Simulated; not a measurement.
**Run report: CH₇BFN, geometry relaxation (part 1 of 2)**

- system: CH₇BFN
- method: RKS PBE-D4/def2-SVP

The input holds or restrains some coordinates. It belongs to a series of runs on one base structure; here: pulled along the bonds that form and break, towards end A.

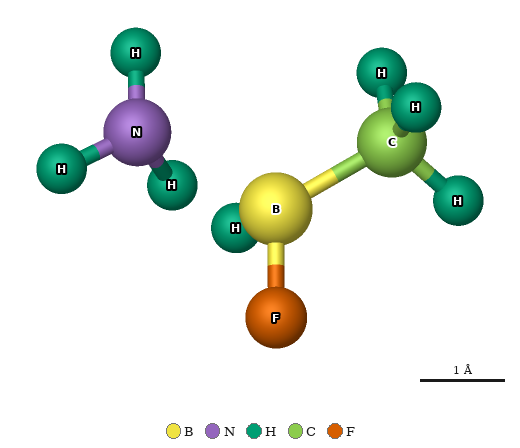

**Figure 1.** The structure as given in the input (ball-and-stick view, seen at a tilt). Bond lengths as drawn: B–C 1.60 Å, B–F 1.32 Å, C–H 1.11 Å and H–N 1.06 to 1.28 Å.

**Key numbers**

- outcome: converged under the restraints of the input
- total energy: −6024.7760 eV
- mean-field energy: −6024.6234 eV
- largest force (length of the vector) at the end, held atoms and coordinates included: 2.134 eV/Å
- hardware: 2 threads of Arm Neoverse V1, 24 GiB of memory available, shared host
- wall time: 18 s (CPU time 34 s)
- peak memory: 0.14 GiB

**Input file**
```yaml
crystal:
  periodic: [false, false, false]
  atoms:
    - { symbol: B, position_ang: [0.0, 0.0, 0.0] }
    - { symbol: "N", position_ang: [0.0, 0.0, 1.9] }
    - { symbol: H, position_ang: [-0.877, -0.2713, 2.43] }
    - { symbol: H, position_ang: [0.877, 0.2713, 2.43] }
    - { symbol: C, position_ang: [1.3856, 0.0, -0.8] }
    - { symbol: H, position_ang: [1.7152, -1.0462, -0.9702] }
    - { symbol: H, position_ang: [1.2491, 0.508, -1.7774] }
    - { symbol: H, position_ang: [2.1552, 0.5381, -0.2082] }
    - { symbol: F, position_ang: [-1.1431, 0.0, -0.66] }
    - { symbol: H, position_ang: [-0.1864, 1.4017, 0.4698] }
    - { symbol: H, position_ang: [-0.1534, 1.1538, 1.3606] }
basis:
  gaussian: { orbitals: def2-SVP }
hamiltonian:
  xc: pbe
  dispersion: d4
relax:
  f_tol: 0.15
  max_steps: 25
  restrain:
    - { distance: [0, 9], at: 2.39, k: 30.0 }
    - { distance: [10, 1], at: 2.26, k: 30.0 }
    - { distance: [0, 1], at: 1.55, k: 30.0 }
    - { distance: [10, 9], at: 0.66, k: 30.0 }
output:
  orbitals: {}
```

Command:
```bash
dft run input.yaml --threads 2 --pin off --max-ram 3072MiB --backend cpu --events-out ev --progress --plain --runs-dir out
```

**The program's output**
```
The last accepted step is kept in [file] (removed where the run ends without a failure and the disk answers)
Engine: dft, aarch64-unknown-linux-gnu
Functional definition: PBE
  parameter kappa = 0.804
  parameter beta = 0.06672455060314922
  exchange = pbe_x(kappa = kappa, mu = beta*pi^2/3)
  correlation = pbe_c(beta = beta)
1038 factors; their error is unknown
mean field evaluation 1: about -6010.2002 eV, gradient 7.2e1 eV
mean field evaluation 2: about -5987.6575 eV, gradient 1.1e2 eV
mean field evaluation 4: about -6021.4191 eV, gradient 7.2e0 eV
mean field evaluation 8: about -6021.5331 eV, gradient 1.6e-1 eV
mean field evaluation 16: about -6021.4894 eV, gradient 2.2e-4 eV
mean field -6021.48938508 eV, -221.2856533898 hartree, gradient 1.9e-5 eV, S^2 0.000000; 0 other end points of the search recorded, 0 dependent functions left out
the calculation of the forces begins
reference -6021.48941876 eV, -221.2856546275 hartree; 17, 17 occupied and 74, 74 virtual orbitals, 1038 factors
relax step   1: F+E_penalty+E_count = -6021.63919958 eV  Δ(F+E_penalty+E_count) = +0.000e0 eV  max|allowed force component| = 3.915e0 eV/Å  E_restraint = 29.36363398 eV  max|allowed force component, restraints' pulls added| = 2.718e1 eV/Å  Δτ_max = 0.0000 Å  (29 SCF iters, accepted)
  distance B 0 - H 9 = 1.4900 Å
  distance H 10 - N 1 = 1.2829 Å
  distance B 0 - N 1 = 1.9000 Å
  distance H 10 - H 9 = 0.9252 Å
these checks for a lower state are left out or cut short: starts, cluster_reference, orbital_swaps, neighbouring_geometries, increment
1038 factors; their error is unknown
mean field -6021.68670136 eV, -221.2929046290 hartree, gradient 8.0e-6 eV, S^2 0.000000; 0 other end points of the search recorded, 0 dependent functions left out
the calculation of the forces begins
reference -6021.68673643 eV, -221.2929059180 hartree; 17, 17 occupied and 74, 74 virtual orbitals, 1038 factors
relax step   2: F+E_penalty+E_count = -6021.84249540 eV  Δ(F+E_penalty+E_count) = -2.033e-1 eV  max|allowed force component| = 2.585e0 eV/Å  E_restraint = 14.03788709 eV  max|allowed force component, restraints' pulls added| = 2.035e1 eV/Å  Δτ_max = 0.1947 Å  (34 SCF iters, accepted)
  distance B 0 - H 9 = 1.7857 Å
  distance H 10 - N 1 = 1.5738 Å
  distance B 0 - N 1 = 1.8361 Å
  distance H 10 - H 9 = 0.7939 Å
these checks for a lower state are left out or cut short: starts, cluster_reference, orbital_swaps, neighbouring_geometries, increment
1038 factors; their error is unknown
mean field evaluation 32: about -6022.3650 eV, gradient 7.2e-5 eV
mean field -6022.36496575 eV, -221.3178303858 hartree, gradient 1.3e-5 eV, S^2 0.000000; 0 other end points of the search recorded, 0 dependent functions left out
the calculation of the forces begins
reference -6022.36499977 eV, -221.3178316358 hartree; 17, 17 occupied and 74, 74 virtual orbitals, 1038 factors
relax step   3: F+E_penalty+E_count = -6022.51732407 eV  Δ(F+E_penalty+E_count) = -6.748e-1 eV  max|allowed force component| = 3.004e0 eV/Å  E_restraint = 3.59487270 eV  max|allowed force component, restraints' pulls added| = 1.104e1 eV/Å  Δτ_max = 0.1948 Å  (34 SCF iters, accepted)
  distance B 0 - H 9 = 2.0804 Å
  distance H 10 - N 1 = 1.9208 Å
  distance B 0 - N 1 = 1.7158 Å
  distance H 10 - H 9 = 0.6950 Å
these checks for a lower state are left out or cut short: starts, cluster_reference, orbital_swaps, neighbouring_geometries, increment
1038 factors; their error is unknown
mean field -6023.50441136 eV, -221.3597042397 hartree, gradient 1.9e-5 eV, S^2 0.000000; 0 other end points of the search recorded, 0 dependent functions left out
the calculation of the forces begins
reference -6023.50444417 eV, -221.3597054454 hartree; 17, 17 occupied and 74, 74 virtual orbitals, 1038 factors
relax step   4: F+E_penalty+E_count = -6023.65599959 eV  Δ(F+E_penalty+E_count) = -1.139e0 eV  max|allowed force component| = 2.604e0 eV/Å  E_restraint = 0.19324048 eV  max|allowed force component, restraints' pulls added| = 3.609e0 eV/Å  Δτ_max = 0.1945 Å  (29 SCF iters, accepted)
  distance B 0 - H 9 = 2.3098 Å
  distance H 10 - N 1 = 2.1896 Å
  distance B 0 - N 1 = 1.5535 Å
  distance H 10 - H 9 = 0.6985 Å
these checks for a lower state are left out or cut short: starts, cluster_reference, orbital_swaps, neighbouring_geometries, increment
1038 factors; their error is unknown
mean field -6024.35152490 eV, -221.3908350878 hartree, gradient 8.4e-6 eV, S^2 0.000000; 0 other end points of the search recorded, 0 dependent functions left out
the calculation of the forces begins
reference -6024.35155765 eV, -221.3908362917 hartree; 17, 17 occupied and 74, 74 virtual orbitals, 1038 factors
relax step   5: F+E_penalty+E_count = -6024.50283013 eV  Δ(F+E_penalty+E_count) = -8.468e-1 eV  max|allowed force component| = 1.573e0 eV/Å  E_restraint = 0.13858405 eV  max|allowed force component, restraints' pulls added| = 1.709e0 eV/Å  Δτ_max = 0.1946 Å  (35 SCF iters, accepted)
  distance B 0 - H 9 = 2.3764 Å
  distance H 10 - N 1 = 2.2620 Å
  distance B 0 - N 1 = 1.4892 Å
  distance H 10 - H 9 = 0.7331 Å
these checks for a lower state are left out or cut short: starts, cluster_reference, orbital_swaps, neighbouring_geometries, increment
1038 factors; their error is unknown
mean field -6024.52768508 eV, -221.3973088551 hartree, gradient 1.6e-5 eV, S^2 0.000000; 0 other end points of the search recorded, 0 dependent functions left out
the calculation of the forces begins
reference -6024.52771794 eV, -221.3973100628 hartree; 17, 17 occupied and 74, 74 virtual orbitals, 1038 factors
relax step   6: F+E_penalty+E_count = -6024.68089863 eV  Δ(F+E_penalty+E_count) = -1.781e-1 eV  max|allowed force component| = 1.735e0 eV/Å  E_restraint = 0.13732455 eV  max|allowed force component, restraints' pulls added| = 7.407e-1 eV/Å  Δτ_max = 0.2000 Å  (28 SCF iters, accepted)
  distance B 0 - H 9 = 2.3881 Å
  distance H 10 - N 1 = 2.2685 Å
  distance B 0 - N 1 = 1.4865 Å
  distance H 10 - H 9 = 0.7311 Å
these checks for a lower state are left out or cut short: starts, cluster_reference, orbital_swaps, neighbouring_geometries, increment
1038 factors; their error is unknown
mean field evaluation 64: about -6024.5861 eV, gradient 2.4e-5 eV
mean field -6024.58608354 eV, -221.3994549590 hartree, gradient 2.4e-5 eV, S^2 0.000000; 0 other end points of the search recorded, 0 dependent functions left out
the calculation of the forces begins
reference -6024.58611642 eV, -221.3994561672 hartree; 17, 17 occupied and 74, 74 virtual orbitals, 1038 factors
relax step   7: F+E_penalty+E_count = -6024.73941689 eV  Δ(F+E_penalty+E_count) = -5.852e-2 eV  max|allowed force component| = 2.001e0 eV/Å  E_restraint = 0.15461130 eV  max|allowed force component, restraints' pulls added| = 7.964e-1 eV/Å  Δτ_max = 0.1298 Å  (28 SCF iters, accepted)
  distance B 0 - H 9 = 2.4017 Å
  distance H 10 - N 1 = 2.2735 Å
  distance B 0 - N 1 = 1.4851 Å
  distance H 10 - H 9 = 0.7360 Å
these checks for a lower state are left out or cut short: starts, cluster_reference, orbital_swaps, neighbouring_geometries, increment
1038 factors; their error is unknown
mean field -6024.59491385 eV, -221.3997794668 hartree, gradient 2.0e-5 eV, S^2 0.000000; 0 other end points of the search recorded, 0 dependent functions left out
the calculation of the forces begins
reference -6024.59494690 eV, -221.3997806814 hartree; 17, 17 occupied and 74, 74 virtual orbitals, 1038 factors
relax step   8: F+E_penalty+E_count = -6024.74702486 eV  Δ(F+E_penalty+E_count) = -7.608e-3 eV  max|allowed force component| = 2.226e0 eV/Å  E_restraint = 0.12317610 eV  max|allowed force component, restraints' pulls added| = 5.019e-1 eV/Å  Δτ_max = 0.1625 Å  (34 SCF iters, accepted)
  distance B 0 - H 9 = 2.4037 Å
  distance H 10 - N 1 = 2.2707 Å
  distance B 0 - N 1 = 1.4800 Å
  distance H 10 - H 9 = 0.7149 Å
these checks for a lower state are left out or cut short: starts, cluster_reference, orbital_swaps, neighbouring_geometries, increment
1038 factors; their error is unknown
mean field -6024.62333502 eV, -221.4008239256 hartree, gradient 2.2e-5 eV, S^2 0.000000; 0 other end points of the search recorded, 0 dependent functions left out
the calculation of the forces begins
reference -6024.62336785 eV, -221.4008251322 hartree; 17, 17 occupied and 74, 74 virtual orbitals, 1038 factors
relax step   9: F+E_penalty+E_count = -6024.77593735 eV  Δ(F+E_penalty+E_count) = -2.891e-2 eV  max|allowed force component| = 2.101e0 eV/Å  E_restraint = 0.13704235 eV  max|allowed force component, restraints' pulls added| = 9.626e-2 eV/Å  Δτ_max = 0.1038 Å  (28 SCF iters, accepted)
  distance B 0 - H 9 = 2.4009 Å
  distance H 10 - N 1 = 2.2706 Å
  distance B 0 - N 1 = 1.4796 Å
  distance H 10 - H 9 = 0.7228 Å
1038 factors; their error is unknown
mean field evaluation 96: about -6024.6233 eV, gradient 3.9e-4 eV
```

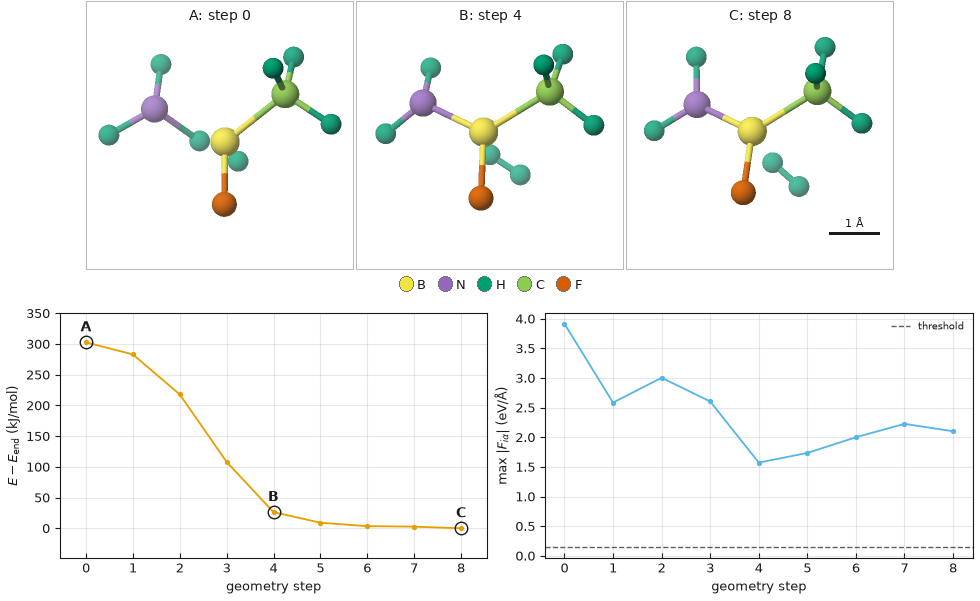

**Figure 2.** Frames of the restrained relaxation (ball-and-stick view, seen at a tilt) above the curves, on which the letters mark them (the first geometry is step 0 here and step 1 in the log).

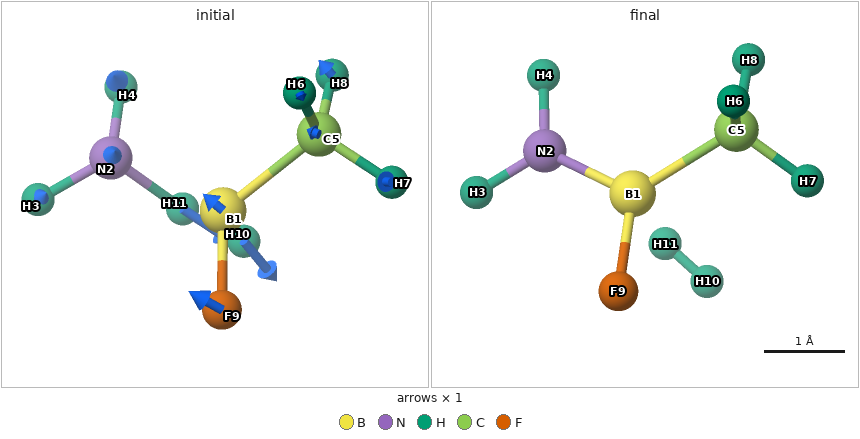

**Figure 3.** Before (left) and after (right) the restrained relaxation, at one scale (ball-and-stick view, seen at a tilt). The blue arrows give the displacements, at true length. The atom that moves furthest after the best rigid fit is H11 (0.85 Å). Largest moves by element: H 0.85 Å, F 0.50 Å, B 0.34 Å, N 0.29 Å, C 0.19 Å. Among the contacts that change: N2–H11 1.283 → 2.271 Å, B1–N2 1.900 → 1.480 Å, H10–H11 0.925 → 0.723 Å, N2–H3 1.060 → 1.020 Å. New bonds form: H10–H11 (0.93 → 0.72 Å). Among the angles that change: H3–N2–H4 120.0° → 114.9°, B1–C5–H8 109.5° → 114.0°, H6–C5–H7 109.4° → 106.2°. Over 8 geometry steps the energy falls by 302.6 kJ/mol. The largest force component goes from 3.9 to 2.1 eV/Å. (Atoms are counted from 1 in the order of the input.)
